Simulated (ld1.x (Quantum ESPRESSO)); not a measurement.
# A TM potential for Pb, from input to tests

Do these settings give a usable potential? It is generated, then checked for transferability, scattering, ghosts and hardness.

The numbers are computed with ld1.x (Quantum ESPRESSO) 7.5 (PBE, scalar-relativistic, spin-unpolarised reference atom).

### Step 1. The atom and the settings

Typed settings, in words:

```json
{
  "element": "lead (Pb, Z = 82)",
  "type": "norm-conserving Troullier–Martins (Kleinman–Bylander form)",
  "frozen core": "[Xe] 4f14",
  "valence charge": "14",
  "reference configuration": "5d10 6s2 6p1.75 (charge +0.25)",
  "partial waves": "6s (bound): rc 2.00 bohr; 6p (bound): rc 2.65 bohr; 5d (bound): rc 1.20 bohr",
  "local potential": "the d channel",
  "core correction": "not asked for"
}
```

An earlier all-electron run gives the scale for the radii.

All-electron outer shells of the reference configuration (PBE, scalar-relativistic, ld1.x):

```tsv
shell	level (eV)	outermost node (bohr)	outermost maximum (bohr)
4f	-134.66	–	0.35
5p	-87.60	0.49	0.88
5d	-22.94	0.52	1.07
6s	-13.71	1.01	1.95
6p	-4.97	1.18	2.63
```

### Step 2. The generation run

Contents of Pb.in:

```
 &input
   title='Pb', zed=82., rel=1, dft='PBE', iswitch=3,
   config='[Xe] 4f14 5d10 6s2 6p1.75',
   nld=3, rlderiv=2.90, eminld=-4.0, emaxld=5.0, deld=0.02
 /
 &inputp
   pseudotype=2, tm=.true., lloc=2,
   nlcc=.false.,
   file_pseudopw='Pb.UPF', file_wfcaegen='ae.wfc', file_wfcncgen='nc.wfc', file_beta='beta', file_chi='chi'
 /
3
6S  1  0   2.00   0.00  2.00  2.00  0.0
6P  2  1   1.75   0.00  2.65  2.65  0.0
5D  3  2  10.00   0.00  1.20  1.20  0.0
 &test
   configts(1)='5d10 6s2 6p1.75'
 /
```

Run with:

```sh
$ ld1.x < Pb.in > Pb.out
```

Output in Pb.out (without the banner and most projector matrices):

```text
     Program LD1 v.7.5
     --------------------------- All-electron run ----------------------------

     Pb
     scalar relativistic calculation

     atomic number is 82.00
     dft =PBE   lsd =0 sic =0 latt =0  beta=0.20 tr2=1.0E-14
     Exchange-correlation= PBE
                           (   1   4   3   4   0   0   0)
     mesh =1281 r(mesh) =  98.81810 a.u. xmin = -7.00 dx = 0.01250
     1 Ry =  13.60569312 eV, c = 137.03599908

     n l     nl                  e(Ry)          e(Ha)          e(eV)
     1 0     1S 1( 2.00)     -6478.1980     -3239.0990    -88140.3738
     2 0     2S 1( 2.00)     -1158.7871      -579.3935    -15766.1016
     2 1     2P 1( 6.00)      -993.7749      -496.8874    -13520.9960
     3 0     3S 1( 2.00)      -278.2683      -139.1341     -3786.0324
     3 1     3P 1( 6.00)      -230.9656      -115.4828     -3142.4465
     4 0     4S 1( 2.00)       -63.1028       -31.5514      -858.5572
     4 1     4P 1( 6.00)       -47.6049       -23.8024      -647.6975
     3 2     3D 1(10.00)      -182.7792       -91.3896     -2486.8373
     5 0     5S 1( 2.00)       -10.7253        -5.3627      -145.9254
     5 1     5P 1( 6.00)        -6.4385        -3.2192       -87.6000
     4 2     4D 1(10.00)       -29.6830       -14.8415      -403.8576
     4 3     4F 1(14.00)        -9.8971        -4.9486      -134.6570
     5 2     5D 1(10.00)        -1.6860        -0.8430       -22.9388
     6 0     6S 1( 2.00)        -1.0077        -0.5038       -13.7101
     6 1     6P 1( 1.75)        -0.3654        -0.1827        -4.9717

     final scf error:  7.4E-15 reached in  29 iterations

     Etot =  -41763.747108 Ry,  -20881.873554 Ha, -568224.726823 eV

     Ekin =   47222.178184 Ry,   23611.089092 Ha,  642490.464969 eV
     Encl = -104282.135570 Ry,  -52141.067785 Ha,-1418830.734777 eV
     Eh   =   16068.905154 Ry,    8034.452577 Ha,  218628.592344 eV
     Exc  =    -772.694876 Ry,    -386.347438 Ha,  -10513.049360 eV

     normalization and overlap integrals

     s(1S/1S) =  1.000000  <r> =   0.0160  <r2> =    0.0004  r(max) =   0.0099
     s(2S/2S) =  1.000000  <r> =   0.0676  <r2> =    0.0054  r(max) =   0.0575
     s(2P/2P) =  1.000000  <r> =   0.0614  <r2> =    0.0046  r(max) =   0.0476
     s(3S/3S) =  1.000000  <r> =   0.1745  <r2> =    0.0348  r(max) =   0.1601
     s(3P/3P) =  1.000000  <r> =   0.1765  <r2> =    0.0361  r(max) =   0.1622
     s(4S/4S) =  1.000000  <r> =   0.3842  <r2> =    0.1665  r(max) =   0.3609
     s(4P/4P) =  1.000000  <r> =   0.4100  <r2> =    0.1909  r(max) =   0.3842
     s(3D/3D) =  1.000000  <r> =   0.1599  <r2> =    0.0299  r(max) =   0.1311
     s(5S/5S) =  1.000000  <r> =   0.8534  <r2> =    0.8160  r(max) =   0.7932
     s(5P/5P) =  1.000000  <r> =   0.9771  <r2> =    1.0769  r(max) =   0.8766
     s(4D/4D) =  1.000000  <r> =   0.4310  <r2> =    0.2143  r(max) =   0.3890
     s(4F/4F) =  1.000000  <r> =   0.4539  <r2> =    0.2467  r(max) =   0.3520
     s(5D/5D) =  1.000000  <r> =   1.3041  <r2> =    1.9826  r(max) =   1.0707
     s(6S/6S) =  1.000000  <r> =   2.2954  <r2> =    5.9802  r(max) =   1.9509
     s(6P/6P) =  1.000000  <r> =   3.2665  <r2> =   12.3851  r(max) =   2.6334

     ------------------------ End of All-electron run ------------------------

     --------------------- Generating NC pseudopotential ---------------------

      Generating local pot.: lloc=2, matching radius rcloc =   1.2000

      Wfc   6S  rcut= 2.000  Using Troullier-Martins method

      Wfc   6P  rcut= 2.633  Using Troullier-Martins method

     ------------------- End of pseudopotential generation -------------------

     [... the all-electron block is printed once more ...]


     Computing logarithmic derivative in   2.89229
     Computing logarithmic derivative in   2.89229
     Computing the partial wave expansion
     R is outside the sphere for l=    0 j= 0.00
     R is outside the sphere for l=    1 j= 0.00
       no projector for channel:   2

     ---------------------- Testing the pseudopotential ----------------------

     Pb
     scalar relativistic calculation

     atomic number is 82.00   valence charge is 14.00
     dft =PBE   lsd =0 sic =0 latt =0  beta=0.20 tr2=1.0E-14
     mesh =1281 r(mesh) =  98.81810 xmin = -7.00 dx = 0.01250

     n l     nl             e AE (Ry)        e PS (Ry)    De AE-PS (Ry)
     3 2     5D   1(10.00)       -1.68597       -1.68598        0.00000
     1 0     6S   1( 2.00)       -1.00767       -1.00768        0.00000
     2 1     6P   1( 1.75)       -0.36541       -0.36541        0.00000

     eps = 5.9E-15  iter = 13

     Etot =  -41763.747108 Ry,  -20881.873554 Ha, -568224.726823 eV
     Etotps =  -119.486199 Ry,     -59.743100 Ha,   -1625.692561 eV

     Ekin =      71.464804 Ry,      35.732402 Ha,     972.328195 eV
     Encl =    -283.396565 Ry,    -141.698283 Ha,   -3855.806697 eV
     Ehrt =     104.290985 Ry,      52.145493 Ha,    1418.951144 eV
     Ecxc =     -14.452651 Ry,      -7.226325 Ha,    -196.638332 eV
     Epseu=       2.607227 Ry,       1.303613 Ha,      35.473129 eV

     ---------------------- End of pseudopotential test ----------------------
```

Run time: 1.4 s. Hardware: 1 thread of Neoverse-V2, shared host. (Generation and the later configuration tests together.)

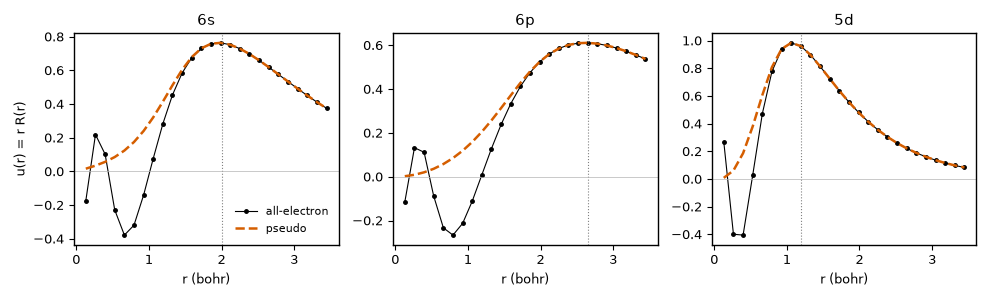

All-electron and pseudo partial waves (6s, 6p, 5d), with the matching radii dotted. The curves join 26 sampled radii, too few to resolve the innermost nodes.

### Step 3. Configuration tests

Contents of Pb.test.in:

```
 &input
   title='Pb', zed=82., rel=1, dft='PBE', iswitch=2,
   config='[Xe] 4f14 5d10 6s2 6p1.75'
 /
 &test
   file_pseudo='Pb.UPF', nconf=8,
   configts(1)='5d10 6s2 6p1.75',
   configts(2)='5d10 6s2 6p2',
   configts(3)='5d10 6s2 6p1',
   configts(4)='5d10 6s2 6p0',
   configts(5)='5d10 6s2 6p2.3',
   configts(6)='5d10 6s0 6p0',
   configts(7)='5d10 6s2 6p1.5',
   configts(8)='5d10 6s1 6p3'
 /
```

Run with:

```sh
$ ld1.x < Pb.test.in > Pb.test.out
```

Pb.test.out, the pseudopotential blocks, each with the warnings that came before it:

```text
     ---------------------- Testing the pseudopotential ----------------------

     Pb
     scalar relativistic calculation

     atomic number is 82.00   valence charge is 14.00
     dft =PBE   lsd =0 sic =0 latt =0  beta=0.20 tr2=1.0E-14
     mesh =1281 r(mesh) =  98.81810 xmin = -7.00 dx = 0.01250

     n l     nl             e AE (Ry)        e PS (Ry)    De AE-PS (Ry)
     3 2     5D   1(10.00)       -1.68597       -1.68598        0.00000
     1 0     6S   1( 2.00)       -1.00767       -1.00768        0.00000
     2 1     6P   1( 1.75)       -0.36541       -0.36541        0.00000

     eps = 4.5E-15  iter = 11

     Etot =  -41763.747108 Ry,  -20881.873554 Ha, -568224.726823 eV
     Etotps =  -119.486199 Ry,     -59.743100 Ha,   -1625.692560 eV

     Ekin =      71.464804 Ry,      35.732402 Ha,     972.328198 eV
     Encl =    -283.396565 Ry,    -141.698283 Ha,   -3855.806699 eV
     Ehrt =     104.290986 Ry,      52.145493 Ha,    1418.951145 eV
     Ecxc =     -14.452651 Ry,      -7.226325 Ha,    -196.638332 eV
     Epseu=       2.607227 Ry,       1.303613 Ha,      35.473129 eV

     ---------------------- End of pseudopotential test ----------------------

     ---------------------- Testing the pseudopotential ----------------------

     Pb
     [...]
     n l     nl             e AE (Ry)        e PS (Ry)    De AE-PS (Ry)
     3 2     5D   1(10.00)       -1.55649       -1.55651        0.00003
     1 0     6S   1( 2.00)       -0.88491       -0.88480       -0.00011
     2 1     6P   1( 2.00)       -0.25706       -0.25699       -0.00007

     eps = 6.4E-16  iter = 14

     Etot =  -41763.824751 Ry,  -20881.912375 Ha, -568225.783202 eV
     Etotps =  -119.563862 Ry,     -59.781931 Ha,   -1626.749209 eV
     dEtot_ae =      -0.077642 Ry
     dEtot_ps =      -0.077662 Ry,   Delta E=       0.000020 Ry

     [...]
     ---------------------- End of pseudopotential test ----------------------

     ---------------------- Testing the pseudopotential ----------------------

     Pb
     [...]
     n l     nl             e AE (Ry)        e PS (Ry)    De AE-PS (Ry)
     3 2     5D   1(10.00)       -2.12059       -2.11956       -0.00103
     1 0     6S   1( 2.00)       -1.41319       -1.41340        0.00022
     2 1     6P   1( 1.00)       -0.72442       -0.72454        0.00012

     eps = 9.1E-15  iter = 27

     Etot =  -41763.341467 Ry,  -20881.670733 Ha, -568219.207784 eV
     Etotps =  -119.080302 Ry,     -59.540151 Ha,   -1620.170051 eV
     dEtot_ae =       0.405642 Ry
     dEtot_ps =       0.405897 Ry,   Delta E=      -0.000255 Ry

     [...]
     ---------------------- End of pseudopotential test ----------------------

     Warning: n=2, l=1 expected 0 nodes, found 1
     ---------------------- Testing the pseudopotential ----------------------

     Pb
     [...]
     n l     nl             e AE (Ry)        e PS (Ry)    De AE-PS (Ry)
     3 2     5D   1(10.00)       -2.78165       -2.77561       -0.00603  !
     1 0     6S   1( 2.00)       -2.01698       -2.01620       -0.00078
     2 1     6P   1( 0.00)       -1.26226       -1.27828        0.01602  !

     eps = 2.1E-15  iter = 23

     Etot =  -41762.353306 Ry,  -20881.176653 Ha, -568205.763176 eV
     Etotps =  -118.091872 Ry,     -59.045936 Ha,   -1606.721776 eV
     dEtot_ae =       1.393802 Ry
     dEtot_ps =       1.394327 Ry,   Delta E=      -0.000525 Ry

     [...]
     ---------------------- End of pseudopotential test ----------------------

     ---------------------- Testing the pseudopotential ----------------------

     Pb
     [...]
     n l     nl             e AE (Ry)        e PS (Ry)    De AE-PS (Ry)
     3 2     5D   1(10.00)       -1.41419       -1.41413       -0.00006
     1 0     6S   1( 2.00)       -0.74856       -0.74833       -0.00023
     2 1     6P   1( 2.30)       -0.13670       -0.13657       -0.00013

     eps = 3.0E-15  iter = 18

     Etot =  -41763.883499 Ry,  -20881.941749 Ha, -568226.582509 eV
     Etotps =  -119.622602 Ry,     -59.811301 Ha,   -1627.548418 eV
     dEtot_ae =      -0.136390 Ry
     dEtot_ps =      -0.136403 Ry,   Delta E=       0.000013 Ry

     [...]
     ---------------------- End of pseudopotential test ----------------------

     ---------------------- Testing the pseudopotential ----------------------

     Pb
     [...]
     n l     nl             e AE (Ry)        e PS (Ry)    De AE-PS (Ry)
     3 2     5D   1(10.00)       -4.53253       -4.51525       -0.01729  !
     1 0     6S   1( 0.00)       -3.52955       -3.52195       -0.00761  !
     2 1     6P   1( 0.00)       -2.61115       -3.06536        0.45422  !

     eps = 1.2E-15  iter =  9

     Etot =  -41756.832614 Ry,  -20878.416307 Ha, -568130.650328 eV
     Etotps =  -112.575924 Ry,     -56.287962 Ha,   -1531.673478 eV
     dEtot_ae =       6.914495 Ry
     dEtot_ps =       6.910275 Ry,   Delta E=       0.004220 Ry

     [...]
     ---------------------- End of pseudopotential test ----------------------

     ---------------------- Testing the pseudopotential ----------------------

     Pb
     [...]
     n l     nl             e AE (Ry)        e PS (Ry)    De AE-PS (Ry)
     3 2     5D   1(10.00)       -1.82380       -1.82365       -0.00015
     1 0     6S   1( 2.00)       -1.13725       -1.13736        0.00011
     2 1     6P   1( 1.50)       -0.47991       -0.47998        0.00007

     eps = 7.7E-15  iter = 19

     Etot =  -41763.641607 Ry,  -20881.820804 Ha, -568223.291409 eV
     Etotps =  -119.380643 Ry,     -59.690322 Ha,   -1624.256395 eV
     dEtot_ae =       0.105501 Ry
     dEtot_ps =       0.105556 Ry,   Delta E=      -0.000055 Ry

     [...]
     ---------------------- End of pseudopotential test ----------------------

     ---------------------- Testing the pseudopotential ----------------------

     Pb
     [...]
     n l     nl             e AE (Ry)        e PS (Ry)    De AE-PS (Ry)
     3 2     5D   1(10.00)       -1.68117       -1.68463        0.00347
     1 0     6S   1( 1.00)       -0.96606       -0.96684        0.00078
     2 1     6P   1( 3.00)       -0.31000       -0.31020        0.00020

     eps = 2.9E-15  iter = 24

     Etot =  -41763.182638 Ry,  -20881.591319 Ha, -568217.046807 eV
     Etotps =  -118.921373 Ry,     -59.460687 Ha,   -1618.007712 eV
     dEtot_ae =       0.564471 Ry
     dEtot_ps =       0.564826 Ry,   Delta E=      -0.000355 Ry

     [...]
     ---------------------- End of pseudopotential test ----------------------
```

Excitation and ionisation energies from 5d10 6s2 6p1.75, with the error of the potential. A star marks tests that logged a warning.

```tsv
valence configuration	charge	ΔE all-electron (eV)	error AE − PS (meV)
5d10 6s2 6p2	0	-1.056	+0.3
5d10 6s2 6p1	+1	5.519	-3.5
5d10 6s2 6p0 *	+2	18.964	-7.1
5d10 6s2 6p2.3	-0.3	-1.856	+0.2
5d10 6s0 6p0	+4	94.076	+57
5d10 6s2 6p1.5	+0.5	1.435	-0.7
5d10 6s1 6p3	0	7.680	-4.8
```

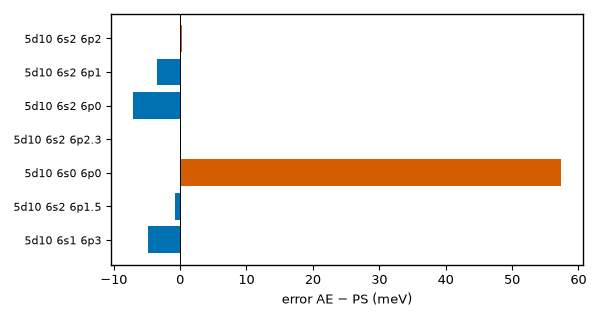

Error of the potential in each test configuration.

### Step 4. Scattering by logarithmic derivatives

Taken from the files of the generation run. The phase is arctan(r·u′/u) with u = r·R, unwrapped, with energies in Ry. A pole is an energy at which the radial function vanishes at the test radius. The pseudo phase is shifted by a multiple of π to meet the all-electron one at the reference energy. Levels narrower than the energy grid can be missing from the poles. The last column is the largest difference on the grid between −1 and +1 Ry.

```tsv
channel	radius (bohr)	reference (Ry)	poles AE	poles PS	window around the reference with phases within 0.05 rad (Ry)	largest difference near zero (rad)
s	2.89	-1.01	-0.22	-0.22	below 1.9	0.005
p	2.89	-0.37	1.23	-1.36, 1.26	-1.3 to 4.2	0.011
d	2.89	-1.69	-1.61, 3.59	-1.61, 3.57	the whole range	0.005
```

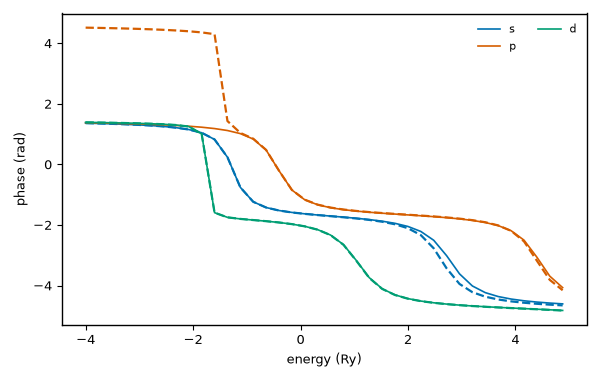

Phases by channel: all-electron solid, pseudo dashed.

### Step 5. Cutoff and ghost test in a Bessel basis

A separate test, outside the generator: the pseudo-atom's Hamiltonian at the reference potential is diagonalised in spherical Bessel functions j_l(qr) that vanish at 20 bohr, with q² up to the cutoff.

All-electron valence levels (Ry): 6s -1.0077, 6p -0.3654, 5d -1.6860. The lowest levels of each channel (Ry) by cutoff; the last column sums, over occupied levels, occupation times the distance from the level at 400 Ry. A positive value at high cutoff is not a bound level.

| cutoff (Ry) | s #1 | s #2 | p #1 | p #2 | d #1 | f #1 | Σ f·Δε (mRy) |
| --- | --- | --- | --- | --- | --- | --- | --- |
| 8 | -1.0413 | -0.9104 | -0.3621 | -0.0251 | -0.3125 | 0.0658 | 13807.8 |
| 12 | -2.9911 | -0.9963 | -0.3649 | -0.0252 | -0.6772 | 0.0657 | 10111.8 |
| 18 | -4.8943 | -1.0011 | -0.3659 | -0.0293 | -1.1691 | 0.0657 | 5183.2 |
| 30 | -5.6990 | -1.0071 | -1.2420 | -0.3654 | -1.5816 | 0.0657 | 1044.5 |
| 40 | -5.7402 | -1.0074 | -1.3558 | -0.3654 | -1.6741 | 0.0657 | 118.9 |
| 50 | -5.7453 | -1.0076 | -1.3643 | -0.3654 | -1.6830 | 0.0657 | 29.3 |
| 60 | -5.7525 | -1.0077 | -1.3650 | -0.3654 | -1.6832 | 0.0657 | 27.6 |
| 90 | -5.7577 | -1.0077 | -1.3714 | -0.3654 | -1.6856 | 0.0657 | 4.1 |
| 110 | -5.7577 | -1.0077 | -1.3719 | -0.3654 | -1.6859 | 0.0657 | 0.6 |
| 140 | -5.7579 | -1.0077 | -1.3720 | -0.3654 | -1.6859 | 0.0657 | 0.3 |
| 400 | -5.7580 | -1.0077 | -1.3720 | -0.3654 | -1.6860 | 0.0657 | 0.0 |

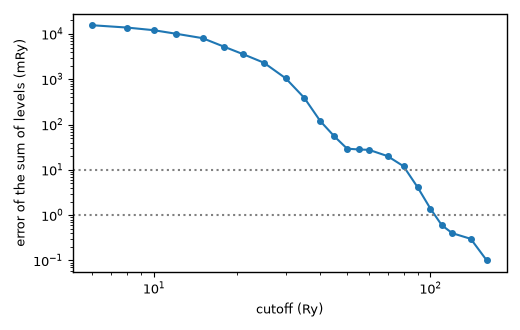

Occupation-weighted error of the valence levels against the cutoff; the dotted lines mark 10 and 1 mRy.

The sum stays within 10 mRy from 90 Ry and within 1 mRy from 110 Ry. The sum leaves out empty levels, which can need more. Ghost test: ghost states, bound below the all-electron valence or empty levels of the same l: s at -78.3 eV, p at -18.7 eV.

### Step 6. What came out

| quantity | value |
| --- | --- |
| cutoffs for 10 and 1 mRy, occupied levels | 90 Ry and 110 Ry |
| bound ghosts | s at -78.34 eV, p at -18.67 eV |
| largest test error (AE − PS) | +57 meV, for 5d10 6s0 6p0 |
| largest phase difference near zero energy, channels read | 0.011 rad |

In words: A bound ghost (s, p) makes it unfit for use: electrons can fall into a state that the atom doesn't have. By total energies transferability is fair: the largest error is 57 meV on 94.1 eV, for 5d10 6s0 6p0. That test lies far up in energy; among those under 40 eV, nearer to bonding, the largest error is 7.1 meV. The potential is hard: the looser tolerance needs 90 Ry. The slowest occupied level is 5d: taken alone it needs 90 Ry to come within 1 mRy, against 30 Ry for 6s. Near zero energy the phases of the channels with partial waves agree within 0.011 rad. The pseudo curves have a pole with no partner nearby in the atom's: p at -1.36 Ry. All of this concerns the isolated atom, not yet a solid.
